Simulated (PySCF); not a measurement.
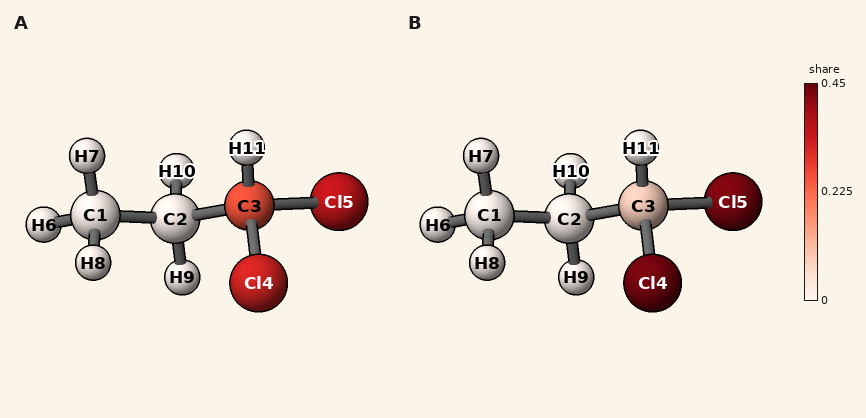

Each panel colours the atoms by their Löwdin share in one orbital (up to four of the largest shares; other atoms are shown as zero). Computed geometry: PBE0-D3(BJ)/def2-SVP optimisation. No frequency run is at hand to confirm it as a minimum. Method: B3LYP/def2-SVPD in benzene (IEF-PCM) (PySCF 2.14.0).

**The panels show the HOMO−2, LUMO, in some order. Which is which?**

A: LUMO, −0.37 eV; Cl5 0.34, Cl4 0.31, C3 0.25
B: HOMO−2, −8.94 eV; Cl4 0.43, Cl5 0.42, C3 0.08

Timing: the TDDFT B3LYP/def2-SVPD run behind this (11 atoms in its input) took 35 s (wall time) on one thread (processor not recorded).
